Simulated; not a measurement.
# The crystal structure of HgH₂

HgH₂ (space group C2/c, No. 15); a = 7.109 Å, b = 3.741 Å, c = 10.897 Å and β = 101.1°. The picture shows the structure after relaxing cell and atoms with PBE.

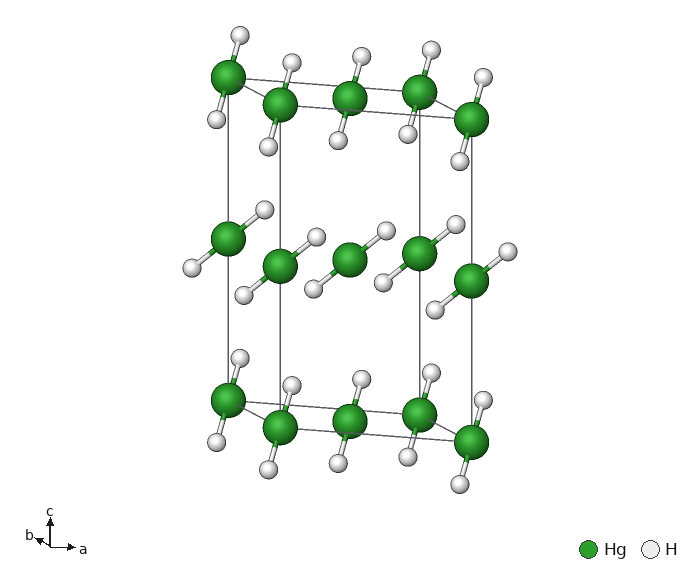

Thin lines mark the conventional cell. Atoms beyond the cell are drawn where they complete the neighbours of those inside.

Around each Hg lie two H, in a straight line, 1.66 Å away. Each H is bound to one Hg. The bonds drawn end within small groups of atoms, which aren't bound to one another.

The conventional cell holds 4 formula units in 284.4 Å³, which makes a density of 4.73 g/cm³. The structure was constructed for the calculation and doesn't come from an experiment.

Run time: 25 s on 4 threads of Intel Xeon Platinum 8488C (Sapphire Rapids), shared host (cell relaxation, PBE, HgH2, 6 atoms, k-mesh 6×6×2, cutoff 420 eV).
